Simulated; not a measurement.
Geometry relaxation, with input and output: CH$_{6}$Si

- system: CH$_{6}$Si
- method: RKS B3LYP-D4/def2-SVP

The input holds or restrains some coordinates. It belongs to a series of runs on one base structure; here: pulled along the bonds that form and break, towards end A. Figures and captions count atoms from 1; the log counts them from 0 in places.

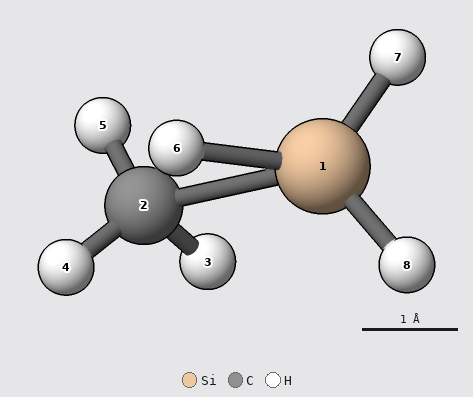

Figure 1. The structure as given in the input (ball-and-stick view, seen at a tilt; atoms are numbered from 1 in the order of the input). Bond lengths as drawn: C–H 1.11 Å, C–Si 2.07 Å and H–Si 1.46 to 1.66 Å.

### Input
```yaml
crystal:
  periodic: [false, false, false]
  atoms:
    - { symbol: Si, position_ang: [0.0, 0.0, 0.0] }
    - { symbol: C, position_ang: [1.1598, 0.0, 1.7145] }
    - { symbol: H, position_ang: [0.1602, -0.3092, 2.085] }
    - { symbol: H, position_ang: [1.9274, -0.7111, 2.085] }
    - { symbol: H, position_ang: [1.3918, 1.0203, 2.085] }
    - { symbol: H, position_ang: [1.6388, 0.0, 0.265] }
    - { symbol: H, position_ang: [-0.6877, 1.1914, -0.4862] }
    - { symbol: H, position_ang: [-0.6877, -1.1914, -0.4862] }
basis:
  gaussian: { orbitals: def2-SVP }
hamiltonian:
  xc: b3lyp
  dispersion: d4
relax:
  f_tol: 0.15
  max_steps: 25
  restrain:
    - { distance: [1, 5], at: 2.31, k: 30.0 }
    - { distance: [0, 1], at: 1.87, k: 30.0 }
    - { distance: [0, 5], at: 1.46, k: 30.0 }
```

Machine: 1 thread of Intel Xeon (Granite Rapids), 192 GiB of memory available, shared host.

Launch command:
```bash
dft run input.yaml --threads 1 --pin off --max-ram 2048MiB --backend cpu --events-out ev --progress --plain --runs-dir out
```

### The program's output
```
The last accepted step is kept in [file] (removed where the run ends without a failure and the disk answers)
Engine: dft, x86_64-unknown-linux-gnu
Functional definition: B3LYP
  parameter a0 = 0.2
  parameter ax = 0.72
  parameter ac = 0.81
  exchange = (1 - a0 - ax)*slater_x + ax*b88_x + a0*exact_x
  correlation = (1 - ac)*vwn_rpa_c + ac*lyp_c
667 factors; integrals over basis functions are off by at most 3.2e-4 eV
mean field evaluation 1: about -8999.9524 eV, gradient 4.5e1 eV
mean field evaluation 2: about -8991.5852 eV, gradient 6.5e1 eV
mean field evaluation 4: about -9005.3319 eV, gradient 3.7e0 eV
mean field evaluation 8: about -9005.3899 eV, gradient 4.6e-2 eV
mean field -9005.38994046 eV, -330.9419762395 hartree, gradient 5.5e-5 eV, S^2 0.000000; 0 other end points of the search recorded, 0 dependent functions left out
the calculation of the forces begins
reference -9005.39016107 eV, -330.9419843467 hartree; 13, 13 occupied and 49, 49 virtual orbitals, 667 factors
relax step   1: F+E_penalty+E_count = -9005.55233260 eV  Δ(F+E_penalty+E_count) = +0.000e0 eV  max|allowed force component| = 3.197e0 eV/Å  E_restraint = 10.40601629 eV  max|allowed force component, restraints' pulls added| = 2.589e1 eV/Å  Δτ_max = 0.0000 Å  (23 SCF iters, accepted)
  distance C 1 - H 5 = 1.5266 Å
  distance Si 0 - C 1 = 2.0699 Å
  distance Si 0 - H 5 = 1.6601 Å
these checks for a lower state are left out or cut short: starts, cluster_reference, orbital_swaps, neighbouring_geometries, increment
667 factors; integrals over basis functions are off by at most 4.3e-4 eV
mean field evaluation 16: about -9006.6840 eV, gradient 4.2e-1 eV
mean field -9006.68394942 eV, -330.9895301915 hartree, gradient 1.8e-5 eV, S^2 0.000000; 0 other end points of the search recorded, 0 dependent functions left out
the calculation of the forces begins
reference -9006.68417010 eV, -330.9895383015 hartree; 13, 13 occupied and 49, 49 virtual orbitals, 667 factors
relax step   2: F+E_penalty+E_count = -9006.84677887 eV  Δ(F+E_penalty+E_count) = -1.294e0 eV  max|allowed force component| = 3.166e0 eV/Å  E_restraint = 4.01045131 eV  max|allowed force component, restraints' pulls added| = 1.666e1 eV/Å  Δτ_max = 0.1949 Å  (27 SCF iters, accepted)
  distance C 1 - H 5 = 1.8364 Å
  distance Si 0 - C 1 = 2.0493 Å
  distance Si 0 - H 5 = 1.5644 Å
these checks for a lower state are left out or cut short: starts, cluster_reference, orbital_swaps, neighbouring_geometries, increment
667 factors; integrals over basis functions are off by at most 6.6e-4 eV
mean field -9007.79820520 eV, -331.0304783361 hartree, gradient 8.0e-6 eV, S^2 0.000000; 0 other end points of the search recorded, 0 dependent functions left out
the calculation of the forces begins
reference -9007.79842659 eV, -331.0304864721 hartree; 13, 13 occupied and 49, 49 virtual orbitals, 667 factors
relax step   3: F+E_penalty+E_count = -9007.96159542 eV  Δ(F+E_penalty+E_count) = -1.115e0 eV  max|allowed force component| = 3.386e0 eV/Å  E_restraint = 0.87356246 eV  max|allowed force component, restraints' pulls added| = 7.967e0 eV/Å  Δτ_max = 0.1949 Å  (25 SCF iters, accepted)
  distance C 1 - H 5 = 2.1107 Å
  distance Si 0 - C 1 = 1.9974 Å
  distance Si 0 - H 5 = 1.5078 Å
these checks for a lower state are left out or cut short: starts, cluster_reference, orbital_swaps, neighbouring_geometries, increment
667 factors; integrals over basis functions are off by at most 7.0e-4 eV
mean field evaluation 32: about -9009.0210 eV, gradient 5.9e-4 eV
mean field -9009.02102674 eV, -331.0754161991 hartree, gradient 1.3e-5 eV, S^2 0.000000; 0 other end points of the search recorded, 0 dependent functions left out
the calculation of the forces begins
reference -9009.02124746 eV, -331.0754243103 hartree; 13, 13 occupied and 49, 49 virtual orbitals, 667 factors
relax step   4: F+E_penalty+E_count = -9009.18549057 eV  Δ(F+E_penalty+E_count) = -1.224e0 eV  max|allowed force component| = 1.738e0 eV/Å  E_restraint = 0.03818912 eV  max|allowed force component, restraints' pulls added| = 1.919e0 eV/Å  Δτ_max = 0.1944 Å  (24 SCF iters, accepted)
  distance C 1 - H 5 = 2.2963 Å
  distance Si 0 - C 1 = 1.9109 Å
  distance Si 0 - H 5 = 1.4861 Å
these checks for a lower state are left out or cut short: starts, cluster_reference, orbital_swaps, neighbouring_geometries, increment
667 factors; integrals over basis functions are off by at most 6.7e-4 eV
mean field -9009.37915939 eV, -331.0885773311 hartree, gradient 6.9e-5 eV, S^2 0.000000; 0 other end points of the search recorded, 0 dependent functions left out
the calculation of the forces begins
reference -9009.37937813 eV, -331.0885853697 hartree; 13, 13 occupied and 49, 49 virtual orbitals, 667 factors
relax step   5: F+E_penalty+E_count = -9009.54524200 eV  Δ(F+E_penalty+E_count) = -3.598e-1 eV  max|allowed force component| = 1.572e0 eV/Å  E_restraint = 0.01709971 eV  max|allowed force component, restraints' pulls added| = 1.136e0 eV/Å  Δτ_max = 0.1998 Å  (21 SCF iters, accepted)
  distance C 1 - H 5 = 2.3353 Å
  distance Si 0 - C 1 = 1.8823 Å
  distance Si 0 - H 5 = 1.4787 Å
these checks for a lower state are left out or cut short: starts, cluster_reference, orbital_swaps, neighbouring_geometries, increment
667 factors; integrals over basis functions are off by at most 6.5e-4 eV
mean field -9009.60704340 eV, -331.0969519139 hartree, gradient 3.5e-5 eV, S^2 0.000000; 0 other end points of the search recorded, 0 dependent functions left out
the calculation of the forces begins
reference -9009.60726215 eV, -331.0969599527 hartree; 13, 13 occupied and 49, 49 virtual orbitals, 667 factors
relax step   6: F+E_penalty+E_count = -9009.77278150 eV  Δ(F+E_penalty+E_count) = -2.275e-1 eV  max|allowed force component| = 1.410e0 eV/Å  E_restraint = 0.03967426 eV  max|allowed force component, restraints' pulls added| = 4.291e-1 eV/Å  Δτ_max = 0.1619 Å  (22 SCF iters, accepted)
  distance C 1 - H 5 = 2.3603 Å
  distance Si 0 - C 1 = 1.8606 Å
  distance Si 0 - H 5 = 1.4647 Å
these checks for a lower state are left out or cut short: starts, cluster_reference, orbital_swaps, neighbouring_geometries, increment
667 factors; integrals over basis functions are off by at most 6.6e-4 eV
mean field -9009.62135941 eV, -331.0974780177 hartree, gradient 1.5e-5 eV, S^2 0.000000; 0 other end points of the search recorded, 0 dependent functions left out
the calculation of the forces begins
reference -9009.62157766 eV, -331.0974860383 hartree; 13, 13 occupied and 49, 49 virtual orbitals, 667 factors
relax step   7: F+E_penalty+E_count = -9009.78690238 eV  Δ(F+E_penalty+E_count) = -1.412e-2 eV  max|allowed force component| = 1.307e0 eV/Å  E_restraint = 0.03434031 eV  max|allowed force component, restraints' pulls added| = 1.210e-1 eV/Å  Δτ_max = 0.0812 Å  (21 SCF iters, accepted)
  distance C 1 - H 5 = 2.3573 Å
  distance Si 0 - C 1 = 1.8628 Å
  distance Si 0 - H 5 = 1.4580 Å
```

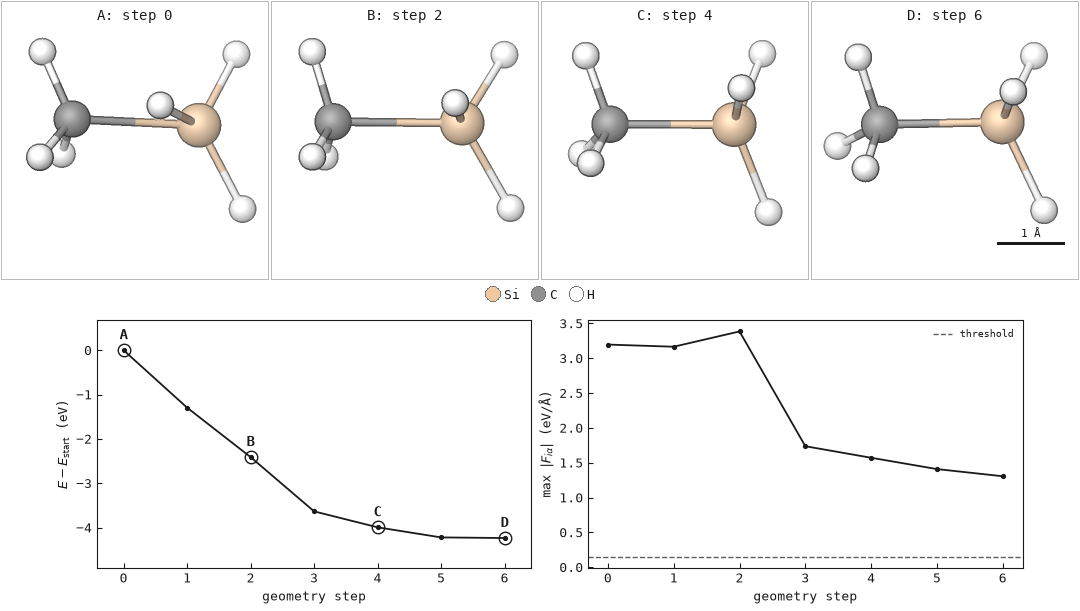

Figure 2. Frames of the restrained relaxation (ball-and-stick view, seen at a tilt) above the curves, on which the letters mark them (the first geometry is step 0 here and step 1 in the log).

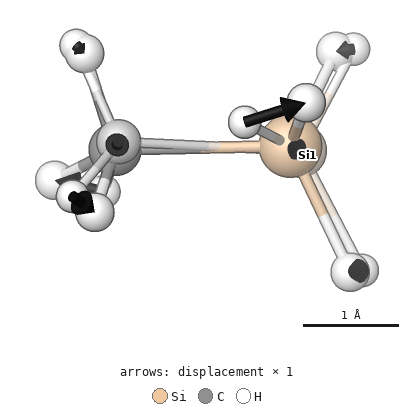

Figure 3. Start (faint) and end (solid) with the displacements as black arrows, at true length (ball-and-stick view, seen at a tilt). The two geometries are laid on each other by the best rigid fit. After 6 geometry steps the energy has fallen by 4.235 eV. The largest force component goes from 3.2 to 1.3 eV/Å. H6 moves most after the best rigid fit: 0.69 Å. Largest moves by element: H 0.69 Å, C 0.32 Å, Si 0.27 Å. Distances before and after: Si1–C2 2.070 → 1.863 Å, Si1–H6 1.660 → 1.458 Å, Si1–H7 1.459 → 1.492 Å, C2–H3 1.110 → 1.100 Å. Among the angles that change: C2–Si1–H6 46.7° → 89.6°, Si1–C2–H3 76.8° → 118.5°, Si1–C2–H4 131.6° → 107.9°. (Atoms are counted from 1 in the order of the input.)

```
667 factors; integrals over basis functions are off by at most 6.6e-4 eV
mean field -9009.62135941 eV, -331.0974780177 hartree, gradient 1.5e-5 eV, S^2 0.000000; 1 other end points of the search recorded, 0 dependent functions left out
the calculation of the forces begins
reference -9009.62157766 eV, -331.0974860383 hartree; 13, 13 occupied and 49, 49 virtual orbitals, 667 factors
Total energy: -9009.78712064 eV, -331.1035696303 hartree
Atom 0 at     0.270531    -0.000211     0.046295 Å, force     0.112952    -0.005934     0.296816 eV/Å
Atom 1 at     0.852969    -0.012711     1.815626 Å, force    -0.614406    -0.104437     1.003399 eV/Å
Atom 2 at     0.103830    -0.127098     2.613295 Å, force    -0.078617    -0.002954     0.032746 eV/Å
Atom 3 at     1.580512    -0.828476     1.926447 Å, force     0.074343    -0.098661    -0.016357 eV/Å
Atom 4 at     1.391972     0.926981     1.999447 Å, force     0.052907     0.110415    -0.003741 eV/Å
Atom 5 at     1.651784     0.148399    -0.396295 Å, force     0.420518     0.088602    -1.306596 eV/Å
Atom 6 at    -0.587506     1.162877    -0.323216 Å, force     0.011840    -0.030932    -0.007238 eV/Å
Atom 7 at    -0.361492    -1.269762    -0.419498 Å, force     0.020463     0.043901     0.000971 eV/Å
Dipole moment:    -0.020470    -0.006000     0.093059 e Å
```

### Trajectory as extended XYZ (Å, eV, eV/Å), 7 frames, from step=1 to step=7
```
8
Properties=species:S:1:pos:R:3:forces:R:3 step=1 energy=-9005.55233
Si    0.0000    0.0000    0.0000    3.1972   0.1349  -1.4292
C     1.1598    0.0000    1.7145   -2.6328   0.2277   2.6032
H     0.1602   -0.3092    2.0850    1.0241   0.0299   1.7713
H     1.9274   -0.7111    2.0850   -0.2536  -0.0017  -0.9980
H     1.3918    1.0203    2.0850   -0.2952  -0.3124  -0.3126
H     1.6388    0.0000    0.2650   -1.3203  -0.0872  -2.6125
H    -0.6877    1.1914   -0.4862    0.1905   0.6567   0.4585
H    -0.6877   -1.1914   -0.4862    0.0902  -0.6480   0.5193
8
Properties=species:S:1:pos:R:3:forces:R:3 step=2 energy=-9006.84678
Si    0.0850    0.0016    0.0275    3.1566   0.1254  -0.6311
C     1.0831    0.0010    1.8174   -0.7201   0.1283   0.3507
H     0.1383   -0.3177    2.1299   -1.1405  -0.4698   3.1661
H     1.9170   -0.7089    2.0746   -0.8261   0.2729  -0.9497
H     1.3836    1.0244    2.0891   -0.4784  -0.0606   0.0288
H     1.6489   -0.0013    0.0704   -0.8085  -0.0209  -3.0619
H    -0.6761    1.1902   -0.4740    0.4124   0.1042   0.5324
H    -0.6772   -1.1893   -0.4729    0.4047  -0.0795   0.5647
8
Properties=species:S:1:pos:R:3:forces:R:3 step=3 energy=-9007.96160
Si    0.1771    0.0035    0.0694    1.7406   0.0585  -0.5366
C     1.0150    0.0013    1.8825    0.9311   0.1793  -1.3798
H     0.0988   -0.3290    2.2072   -1.9500  -0.6307   3.3856
H     1.8934   -0.7006    2.0539   -1.2530   0.4116  -0.6411
H     1.3709    1.0242    2.0916   -0.6551  -0.0851   0.2741
H     1.6726   -0.0009   -0.1231   -0.3317   0.0324  -2.4676
H    -0.6627    1.1817   -0.4603    0.7452  -0.2906   0.6750
H    -0.6624   -1.1801   -0.4592    0.7729   0.3246   0.6903
8
Properties=species:S:1:pos:R:3:forces:R:3 step=4 energy=-9009.18549
Si    0.2593    0.0038    0.0765    0.5916  -0.0036  -0.4475
C     0.9522    0.0012    1.8573   -0.6218  -0.2796  -0.2680
H     0.0551   -0.3388    2.3670    0.1327   0.1963   1.5663
H     1.8283   -0.6826    2.0113   -0.8374   0.0969  -0.3769
H     1.3361    1.0103    2.0992   -0.5826  -0.0792   0.2168
H     1.6925    0.0039   -0.3164   -0.1267   0.0540  -1.7377
H    -0.6118    1.1711   -0.4170    0.7038  -0.2490   0.5288
H    -0.6091   -1.1690   -0.4159    0.7405   0.2642   0.5182
8
Properties=species:S:1:pos:R:3:forces:R:3 step=5 energy=-9009.54524
Si    0.2966   -0.0527    0.0170    0.4858   0.7234   0.7203
C     0.9035   -0.0169    1.7984   -0.6823  -0.3798   0.4732
H     0.0297   -0.2446    2.4213    0.2090   0.0803   0.7149
H     1.7075   -0.7647    1.9713   -0.3856   0.1061  -0.0993
H     1.3254    0.9740    2.0418   -0.2076  -0.0538  -0.0127
H     1.6979    0.1905   -0.3878    0.0657  -0.4046  -1.5721
H    -0.5030    1.1713   -0.3133   -0.0265  -0.1514  -0.0086
H    -0.5550   -1.2569   -0.2866    0.5415   0.0799  -0.2157
8
Properties=species:S:1:pos:R:3:forces:R:3 step=6 energy=-9009.77278
Si    0.2805   -0.0090    0.0399    0.2010   0.0054   0.2490
C     0.8713   -0.0165    1.8042   -0.9575  -0.1296   1.4096
H     0.0701   -0.1836    2.5657    0.4291   0.0918  -0.1977
H     1.6413   -0.7949    1.9392   -0.0901  -0.0009  -0.0617
H     1.3473    0.9558    2.0198   -0.0359  -0.0345  -0.0197
H     1.6660    0.1326   -0.4134    0.2779  -0.0233  -1.3346
H    -0.5476    1.1814   -0.3160   -0.0040  -0.0655  -0.0078
H    -0.4261   -1.2659   -0.3773    0.1796   0.1567  -0.0370
8
Properties=species:S:1:pos:R:3:forces:R:3 step=7 energy=-9009.78690
Si    0.2705   -0.0002    0.0463    0.1130  -0.0059   0.2968
C     0.8530   -0.0127    1.8156   -0.6144  -0.1044   1.0034
H     0.1038   -0.1271    2.6133   -0.0786  -0.0030   0.0327
H     1.5805   -0.8285    1.9264    0.0743  -0.0987  -0.0164
H     1.3920    0.9270    1.9994    0.0529   0.1104  -0.0037
H     1.6518    0.1484   -0.3963    0.4205   0.0886  -1.3066
H    -0.5875    1.1629   -0.3232    0.0118  -0.0309  -0.0072
H    -0.3615   -1.2698   -0.4195    0.0205   0.0439   0.0010
```

### Results in brief

```csv
quantity,value
outcome,converged under the restraints of the input
total energy,−9009.7871 eV
mean-field energy,−9009.6216 eV
"largest force (length of the vector) at the end, held atoms and coordinates included",1.375 eV/Å
wall time,7 s
peak memory,0.13 GiB
```
